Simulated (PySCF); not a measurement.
## Run report: C2H7FGaO (charge −1), geometry relaxation

System: C2H7FGaO, charge −1, SMILES C[O][GaH-]([CH3])[F].
Method: PBE0-D3(BJ)/ma-def2-SVP geometry optimisation, gas phase (PySCF 2.14.0).

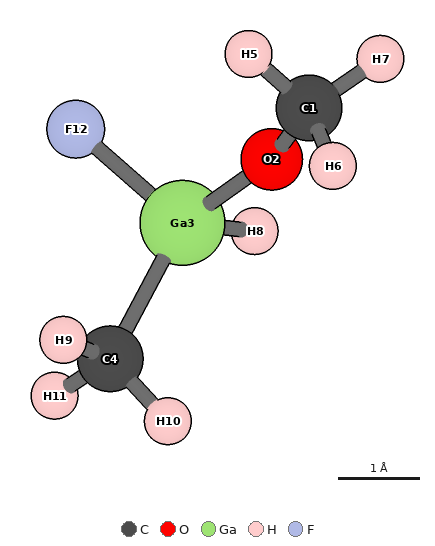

Figure 1. The input geometry (ball-and-stick view, seen at an oblique angle; atoms are numbered from 1 in the order of the input). Sticks mark near contacts.

Summary:

```tsv
quantity	value
outcome	converged
total energy	−2179.515625 hartree
point group	C1
hardware	1 CPU thread, shared host
wall time	2.1 min
peak memory	0.54 GiB
```

Input file:
```
{"job": {"xc": "PBE0", "basis": "ma-def2-SVP", "d3": "d3bj", "grid": 1, "kind": "geom"}, "charge": -1, "multiplicity": 1}
C     -2.146822    -0.424805     0.373415
O     -1.051506     0.275249    -0.089358
Ga     0.566050     0.620872    -0.760716
C      2.111074    -0.091339     0.388347
H     -2.283981    -1.381261    -0.151613
H     -2.058854    -0.647347     1.449842
H     -3.068077     0.165024     0.232380
H      0.459927     2.146581    -1.037123
H      2.037288    -1.179268     0.500730
H      2.123521     0.327953     1.399442
H      3.093125     0.111110    -0.048286
F      0.716547    -0.144014    -2.412175
```

The first line tells a small driver script what to run in PySCF; the rest is the geometry in Å.

Launched with:
```bash
OMP_NUM_THREADS=1 python <driver script> task.json out
```

The program's output:
```
step   0  E = -2179.50009196  max force = 0.039288
step   1  E = -2179.50768301  max force = 0.008333
step   2  E = -2179.50931781  max force = 0.008091
step   3  E = -2179.51266152  max force = 0.012216
step   4  E = -2179.51264067  max force = 0.018648
step   5  E = -2179.51490335  max force = 0.007720
step   6  E = -2179.51520698  max force = 0.003318
step   7  E = -2179.51531518  max force = 0.000577
step   8  E = -2179.51534199  max force = 0.001014
step   9  E = -2179.51544003  max force = 0.001644
step  10  E = -2179.51550537  max force = 0.001443
step  11  E = -2179.51555598  max force = 0.000470
step  12  E = -2179.51557395  max force = 0.000456
step  13  E = -2179.51558571  max force = 0.000707
step  14  E = -2179.51559910  max force = 0.000887
step  15  E = -2179.51561366  max force = 0.000623
step  16  E = -2179.51562479  max force = 0.000312
optimisation converged
```

Trajectory as extended XYZ (Å, eV, eV/Å), 17 frames, from step=0 to step=16:
```
12
Properties=species:S:1:pos:R:3:forces:R:3 step=0 energy=-59307.21833
C    -2.1468   -0.4248    0.3734    1.3744   0.6537  -0.5360
O    -1.0515    0.2752   -0.0894   -2.0203  -0.5424   0.8960
Ga    0.5661    0.6209   -0.7607    1.4255   0.0307   0.2407
C     2.1111   -0.0913    0.3883   -0.5025  -0.0065  -0.2681
H    -2.2840   -1.3813   -0.1516   -0.1642  -0.4208  -0.1449
H    -2.0589   -0.6473    1.4498   -0.0921  -0.1501   0.3649
H    -3.0681    0.1650    0.2324   -0.3306   0.0778   0.0088
H     0.4599    2.1466   -1.0371    0.1915   0.7849  -0.0910
H     2.0373   -1.1793    0.5007   -0.0665  -0.3152  -0.0033
H     2.1235    0.3280    1.3994   -0.1263   0.2161   0.2947
H     3.0931    0.1111   -0.0483    0.2563   0.1392  -0.2797
F     0.7166   -0.1440   -2.4122    0.0547  -0.4674  -0.4820
12
Properties=species:S:1:pos:R:3:forces:R:3 step=1 energy=-59307.42490
C    -2.0910   -0.4398    0.3791    0.1880  -0.0381  -0.0808
O    -1.1061    0.3785   -0.0573    0.0179   0.4285  -0.0611
Ga    0.5846    0.6872   -0.7807    0.1447  -0.1775   0.0457
C     2.0426   -0.0951    0.3906   -0.1428  -0.0490  -0.0514
H    -2.1587   -1.4049   -0.1735   -0.0358  -0.0946  -0.0153
H    -1.9847   -0.7034    1.4589   -0.0530  -0.0847   0.0562
H    -3.0893    0.0495    0.2760   -0.0448  -0.0965   0.0379
H     0.5812    2.2536   -1.0862    0.0675   0.0604   0.0075
H     1.9028   -1.1820    0.5190   -0.0400  -0.0305  -0.0281
H     2.0524    0.3525    1.3987   -0.0536   0.0694   0.0161
H     3.0432    0.0526   -0.0485    0.0107   0.0493  -0.0754
F     0.7216   -0.1700   -2.4314   -0.0588  -0.0367   0.1486
12
Properties=species:S:1:pos:R:3:forces:R:3 step=2 energy=-59307.46938
C    -2.0500   -0.4358    0.3736    0.2404  -0.2397  -0.0975
O    -1.1045    0.4386   -0.0510   -0.3070   0.4160   0.0646
Ga    0.5854    0.7172   -0.7781    0.0606  -0.1435  -0.0370
C     1.9958   -0.0985    0.3938    0.0401  -0.0573   0.0579
H    -2.0749   -1.3931   -0.2011   -0.0100  -0.0110  -0.0030
H    -1.9284   -0.7321    1.4455    0.0015  -0.0075   0.0107
H    -3.0786   -0.0094    0.2934    0.0183   0.0128  -0.0020
H     0.6453    2.2818   -1.1073    0.0248   0.0007   0.0110
H     1.8118   -1.1786    0.5331   -0.0126   0.0203  -0.0165
H     2.0148    0.3700    1.3936   -0.0074   0.0116  -0.0116
H     2.9987    0.0130   -0.0541   -0.0085   0.0111  -0.0035
F     0.6831   -0.1944   -2.3964   -0.0404  -0.0136   0.0269
12
Properties=species:S:1:pos:R:3:forces:R:3 step=3 energy=-59307.56037
C    -1.9084   -0.4290    0.3410    0.1176  -0.6282  -0.0094
O    -1.1407    0.6288   -0.0260   -0.4912   0.4965   0.1257
Ga    0.5537    0.7945   -0.7678    0.0378  -0.0673  -0.1205
C     1.8589   -0.1122    0.4232    0.2556  -0.0021   0.1228
H    -1.7933   -1.3341   -0.3106    0.0228   0.1574   0.0185
H    -1.7080   -0.8013    1.3810    0.0393   0.1076  -0.0556
H    -2.9989   -0.1963    0.3217    0.0250   0.1326  -0.0281
H     0.7876    2.3318   -1.1653   -0.0576  -0.0687   0.0157
H     1.5522   -1.1583    0.5985    0.0402   0.0450   0.0154
H     1.9228    0.4090    1.3960    0.0502  -0.0882  -0.0221
H     2.8608   -0.1139   -0.0440   -0.0233  -0.0486   0.1018
F     0.5118   -0.2401   -2.3027   -0.0163  -0.0362  -0.1641
12
Properties=species:S:1:pos:R:3:forces:R:3 step=4 energy=-59307.55980
C    -1.6909   -0.3977    0.2816   -0.2797  -0.9589   0.1224
O    -1.2329    0.8663    0.0384   -0.1980   0.2158   0.0679
Ga    0.4609    0.8522   -0.7414    0.2387   0.2363  -0.1239
C     1.6828   -0.1366    0.4775    0.2251   0.0714   0.0104
H    -1.4132   -1.1460   -0.5065   -0.0471   0.2625   0.1015
H    -1.3244   -0.8548    1.2417   -0.0138   0.2334  -0.0673
H    -2.8022   -0.4515    0.3456   -0.0258   0.1947   0.0125
H     0.8863    2.3170   -1.2436   -0.0752  -0.0719  -0.0165
H     1.2441   -1.1186    0.7214    0.0963   0.0243   0.0482
H     1.8376    0.4418    1.4066    0.0516  -0.1380   0.0019
H     2.6595   -0.2896   -0.0175   -0.0337  -0.0601   0.1390
F     0.1909   -0.3037   -2.1588    0.0616  -0.0094  -0.2960
12
Properties=species:S:1:pos:R:3:forces:R:3 step=5 energy=-59307.62137
C    -1.8138   -0.4198    0.3061   -0.0020  -0.3970   0.0194
O    -1.2070    0.7696    0.0061   -0.1889   0.1900   0.0594
Ga    0.5053    0.8252   -0.7537    0.0395  -0.0583  -0.0097
C     1.7869   -0.1228    0.4578    0.0813   0.0813  -0.0164
H    -1.6122   -1.2337   -0.4323    0.0082   0.1208   0.0131
H    -1.5175   -0.8444    1.3009    0.0228   0.1035  -0.0461
H    -2.9241   -0.3257    0.3463    0.0302   0.1139  -0.0072
H     0.8410    2.3240   -1.2119   -0.0566  -0.0404   0.0043
H     1.4169   -1.1382    0.6771    0.0346  -0.0023   0.0311
H     1.9039    0.4279    1.4080    0.0275  -0.0666   0.0073
H     2.7779   -0.2077   -0.0219   -0.0064  -0.0358   0.0598
F     0.3414   -0.2757   -2.2376    0.0099  -0.0092  -0.1151
12
Properties=species:S:1:pos:R:3:forces:R:3 step=6 energy=-59307.62963
C    -1.8241   -0.4206    0.3054   -0.0039  -0.1706   0.0073
O    -1.2153    0.7726    0.0127   -0.0606   0.1243   0.0133
Ga    0.5007    0.8125   -0.7524    0.0134  -0.0489   0.0079
C     1.8012   -0.1211    0.4592    0.0175   0.0381  -0.0196
H    -1.6375   -1.2178   -0.4509   -0.0029   0.0419   0.0058
H    -1.5126   -0.8521    1.2901    0.0112   0.0340  -0.0222
H    -2.9313   -0.3079    0.3633    0.0157   0.0422   0.0045
H     0.8228    2.3102   -1.2150   -0.0288  -0.0080  -0.0028
H     1.4442   -1.1392    0.6886    0.0212  -0.0064   0.0183
H     1.9220    0.4284    1.4092    0.0105  -0.0279   0.0039
H     2.7919   -0.2047   -0.0200    0.0017  -0.0177   0.0229
F     0.3365   -0.2816   -2.2452    0.0051  -0.0009  -0.0392
12
Properties=species:S:1:pos:R:3:forces:R:3 step=7 energy=-59307.63258
C    -1.8301   -0.4182    0.3042   -0.0051   0.0297   0.0065
O    -1.2211    0.7821    0.0242    0.0139   0.0017  -0.0172
Ga    0.4950    0.7997   -0.7509    0.0024  -0.0134   0.0158
C     1.8124   -0.1198    0.4601   -0.0211  -0.0037  -0.0131
H    -1.6720   -1.1917   -0.4798   -0.0042  -0.0055  -0.0064
H    -1.4906   -0.8714    1.2677    0.0066  -0.0141  -0.0009
H    -2.9324   -0.2902    0.3986    0.0018  -0.0046   0.0114
H     0.8057    2.2949   -1.2257   -0.0007   0.0073  -0.0048
H     1.4674   -1.1387    0.7056    0.0035  -0.0047   0.0013
H     1.9404    0.4335    1.4068   -0.0018   0.0055   0.0007
H     2.8017   -0.2064   -0.0209    0.0043   0.0006  -0.0064
F     0.3222   -0.2949   -2.2449    0.0005   0.0012   0.0131
12
Properties=species:S:1:pos:R:3:forces:R:3 step=8 energy=-59307.63331
C    -1.8317   -0.4155    0.3052   -0.0013   0.0521   0.0031
O    -1.2199    0.7854    0.0312    0.0169  -0.0227  -0.0191
Ga    0.4935    0.7946   -0.7508    0.0016   0.0029   0.0133
C     1.8160   -0.1191    0.4591   -0.0159  -0.0112  -0.0033
H    -1.6962   -1.1761   -0.4954   -0.0065  -0.0107  -0.0053
H    -1.4742   -0.8870    1.2531    0.0048  -0.0181   0.0023
H    -2.9304   -0.2801    0.4261   -0.0010  -0.0082   0.0127
H     0.8014    2.2880   -1.2339    0.0054   0.0052  -0.0037
H     1.4744   -1.1373    0.7126   -0.0015  -0.0020  -0.0038
H     1.9474    0.4388    1.4026   -0.0030   0.0086  -0.0021
H     2.8039   -0.2077   -0.0245    0.0021   0.0040  -0.0096
F     0.3143   -0.3052   -2.2403   -0.0017   0.0002   0.0156
12
Properties=species:S:1:pos:R:3:forces:R:3 step=9 energy=-59307.63597
C    -1.8411   -0.4034    0.3129    0.0105   0.0845  -0.0011
O    -1.2087    0.7931    0.0613    0.0065  -0.0809  -0.0215
Ga    0.4902    0.7737   -0.7524   -0.0004   0.0441   0.0026
C     1.8327   -0.1154    0.4516    0.0140  -0.0216   0.0294
H    -1.8203   -1.1038   -0.5512   -0.0101  -0.0133   0.0023
H    -1.4084   -0.9594    1.1799    0.0014  -0.0205   0.0055
H    -2.9135   -0.2357    0.5597   -0.0084  -0.0125   0.0134
H     0.7883    2.2584   -1.2710    0.0198  -0.0047   0.0005
H     1.5041   -1.1297    0.7370   -0.0160   0.0058  -0.0169
H     1.9786    0.4639    1.3804   -0.0040   0.0092  -0.0094
H     2.8138   -0.2112   -0.0449   -0.0058   0.0094  -0.0140
F     0.2829   -0.3517   -2.2183   -0.0075   0.0005   0.0092
12
Properties=species:S:1:pos:R:3:forces:R:3 step=10 energy=-59307.63775
C    -1.8489   -0.3957    0.3217    0.0181   0.0641   0.0028
O    -1.1981    0.7922    0.0791   -0.0092  -0.0742  -0.0191
Ga    0.4899    0.7614   -0.7556   -0.0013   0.0442  -0.0007
C     1.8447   -0.1126    0.4440    0.0268  -0.0143   0.0352
H    -1.9164   -1.0526   -0.5738   -0.0094  -0.0099   0.0039
H    -1.3708   -1.0093    1.1238    0.0008  -0.0135   0.0027
H    -2.8929   -0.2091    0.6595   -0.0078  -0.0086   0.0098
H     0.7836    2.2399   -1.2956    0.0190  -0.0077   0.0033
H     1.5222   -1.1238    0.7465   -0.0177   0.0067  -0.0175
H     1.9987    0.4802    1.3631   -0.0027   0.0034  -0.0094
H     2.8209   -0.2116   -0.0619   -0.0084   0.0066  -0.0108
F     0.2658   -0.3802   -2.2058   -0.0084   0.0031  -0.0003
12
Properties=species:S:1:pos:R:3:forces:R:3 step=11 energy=-59307.63913
C    -1.8532   -0.3914    0.3325    0.0173   0.0081   0.0162
O    -1.1896    0.7871    0.0877   -0.0207  -0.0242  -0.0178
Ga    0.4906    0.7560   -0.7615    0.0005   0.0180   0.0023
C     1.8516   -0.1103    0.4361    0.0222   0.0012   0.0189
H    -1.9963   -1.0167   -0.5771   -0.0060   0.0005  -0.0014
H    -1.3408   -1.0466    1.0792    0.0010  -0.0016  -0.0010
H    -2.8679   -0.1936    0.7458   -0.0021  -0.0001   0.0033
H     0.7856    2.2295   -1.3138    0.0073  -0.0048   0.0059
H     1.5285   -1.1190    0.7456   -0.0093   0.0031  -0.0095
H     2.0098    0.4904    1.3491    0.0009  -0.0049  -0.0044
H     2.8239   -0.2115   -0.0765   -0.0056  -0.0010  -0.0029
F     0.2562   -0.3950   -2.2023   -0.0055   0.0057  -0.0096
12
Properties=species:S:1:pos:R:3:forces:R:3 step=12 energy=-59307.63962
C    -1.8519   -0.3912    0.3408    0.0096  -0.0235   0.0196
O    -1.1877    0.7836    0.0866   -0.0168   0.0136  -0.0164
Ga    0.4902    0.7569   -0.7669    0.0026  -0.0052   0.0071
C     1.8515   -0.1099    0.4309    0.0062   0.0076  -0.0013
H    -2.0332   -1.0054   -0.5699   -0.0019   0.0054  -0.0032
H    -1.3200   -1.0609    1.0609    0.0014   0.0043  -0.0034
H    -2.8500   -0.1907    0.7921    0.0020   0.0034   0.0009
H     0.7891    2.2288   -1.3203   -0.0029   0.0010   0.0068
H     1.5241   -1.1175    0.7388   -0.0002  -0.0011  -0.0017
H     2.0107    0.4912    1.3432    0.0030  -0.0072   0.0000
H     2.8225   -0.2127   -0.0836   -0.0012  -0.0052   0.0013
F     0.2532   -0.3935   -2.2077   -0.0018   0.0069  -0.0095
12
Properties=species:S:1:pos:R:3:forces:R:3 step=13 energy=-59307.63994
C    -1.8472   -0.3920    0.3505    0.0028  -0.0347   0.0186
O    -1.1891    0.7825    0.0824   -0.0081   0.0363  -0.0145
Ga    0.4881    0.7601   -0.7728    0.0039  -0.0191   0.0088
C     1.8480   -0.1112    0.4244   -0.0112   0.0059  -0.0181
H    -2.0614   -0.9993   -0.5580    0.0012   0.0062  -0.0033
H    -1.2935   -1.0689    1.0470    0.0013   0.0048  -0.0038
H    -2.8291   -0.1924    0.8366    0.0039   0.0039  -0.0003
H     0.7909    2.2320   -1.3228   -0.0097   0.0064   0.0074
H     1.5155   -1.1181    0.7285    0.0071  -0.0041   0.0042
H     2.0082    0.4873    1.3381    0.0042  -0.0060   0.0028
H     2.8183   -0.2162   -0.0907    0.0027  -0.0063   0.0027
F     0.2497   -0.3849   -2.2181    0.0020   0.0066  -0.0047
12
Properties=species:S:1:pos:R:3:forces:R:3 step=14 energy=-59307.64030
C    -1.8367   -0.3931    0.3667   -0.0037  -0.0297   0.0132
O    -1.1939    0.7840    0.0750    0.0034   0.0456  -0.0093
Ga    0.4829    0.7663   -0.7815    0.0038  -0.0244   0.0061
C     1.8399   -0.1158    0.4121   -0.0275  -0.0023  -0.0307
H    -2.0967   -0.9929   -0.5351    0.0033   0.0041  -0.0024
H    -1.2490   -1.0755    1.0285    0.0009   0.0025  -0.0020
H    -2.7932   -0.1981    0.9027    0.0035   0.0020  -0.0004
H     0.7895    2.2405   -1.3221   -0.0134   0.0107   0.0082
H     1.5010   -1.1225    0.7097    0.0131  -0.0059   0.0081
H     2.0028    0.4762    1.3293    0.0049  -0.0023   0.0043
H     2.8094   -0.2239   -0.1036    0.0060  -0.0045   0.0018
F     0.2426   -0.3663   -2.2367    0.0057   0.0042   0.0031
12
Properties=species:S:1:pos:R:3:forces:R:3 step=15 energy=-59307.64070
C    -1.8235   -0.3935    0.3861   -0.0063  -0.0108   0.0035
O    -1.2009    0.7880    0.0678    0.0096   0.0320  -0.0005
Ga    0.4752    0.7738   -0.7902    0.0016  -0.0162  -0.0006
C     1.8297   -0.1239    0.3953   -0.0296  -0.0114  -0.0282
H    -2.1273   -0.9890   -0.5050    0.0036   0.0007  -0.0004
H    -1.2005   -1.0770    1.0128    0.0005  -0.0006   0.0015
H    -2.7523   -0.2047    0.9709    0.0012  -0.0005   0.0006
H     0.7829    2.2531   -1.3157   -0.0102   0.0099   0.0078
H     1.4868   -1.1315    0.6856    0.0131  -0.0046   0.0065
H     1.9968    0.4592    1.3174    0.0044   0.0013   0.0028
H     2.7982   -0.2336   -0.1218    0.0057  -0.0002  -0.0011
F     0.2333   -0.3421   -2.2582    0.0064   0.0006   0.0081
12
Properties=species:S:1:pos:R:3:forces:R:3 step=16 energy=-59307.64100
C    -1.8130   -0.3928    0.4028   -0.0063   0.0079  -0.0071
O    -1.2077    0.7924    0.0631    0.0079   0.0076   0.0102
Ga    0.4681    0.7803   -0.7954   -0.0018  -0.0023  -0.0070
C     1.8215   -0.1333    0.3786   -0.0160  -0.0143  -0.0120
H    -2.1366   -0.9929   -0.4783    0.0026  -0.0022   0.0015
H    -1.1681   -1.0696    1.0139    0.0008  -0.0032   0.0049
H    -2.7269   -0.2087    1.0119   -0.0005  -0.0007   0.0017
H     0.7738    2.2663   -1.3032   -0.0023   0.0047   0.0052
H     1.4792   -1.1432    0.6621    0.0071  -0.0018   0.0006
H     1.9932    0.4406    1.3059    0.0031   0.0022  -0.0005
H     2.7889   -0.2410   -0.1410    0.0023   0.0038  -0.0046
F     0.2261   -0.3193   -2.2755    0.0033  -0.0017   0.0070
```

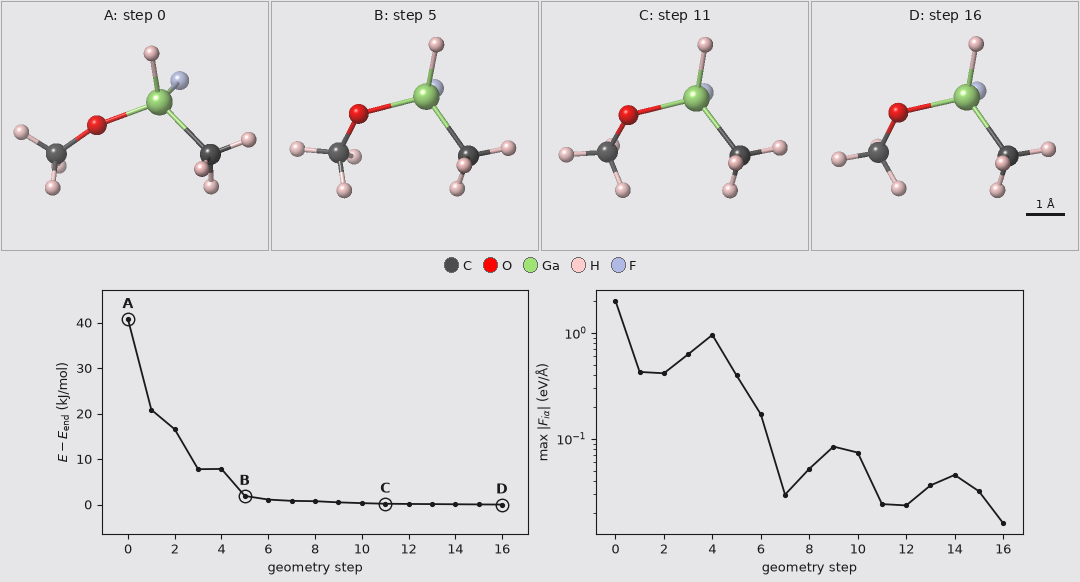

Figure 2. Frames of the relaxation (ball-and-stick view, seen at a tilt) above the curves, on which the letters mark them (steps are counted from 0).

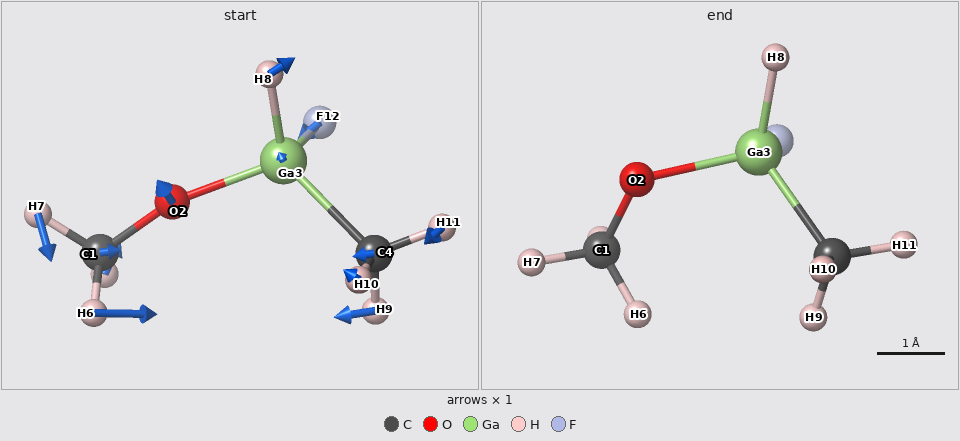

Figure 3. Before (left) and after (right) the relaxation, at one scale (ball-and-stick view, seen at a tilt). The blue arrows give the displacements, at true length. After 16 geometry steps the energy has fallen by 40.8 kJ/mol. The largest force component goes from 2 to 0.016 eV/Å. The atom that moves furthest after the best rigid fit is H6 (1.05 Å). Largest moves by element: H 1.05 Å, O 0.52 Å, F 0.46 Å, C 0.33 Å, Ga 0.16 Å. Among the contacts that change: O2–Ga3 1.785 → 1.883 Å, Ga3–H8 1.554 → 1.600 Å, Ga3–C4 2.053 → 2.011 Å, Ga3–F12 1.826 → 1.860 Å. Among the angles that change: C1–O2–Ga3 160.7° → 120.0°, O2–Ga3–H8 101.2° → 108.0°, O2–Ga3–F12 109.5° → 104.5°. (Atoms are counted from 1 in the order of the input.)

Hardware used: one thread of Arm Neoverse V2. The machine was shared with other jobs.
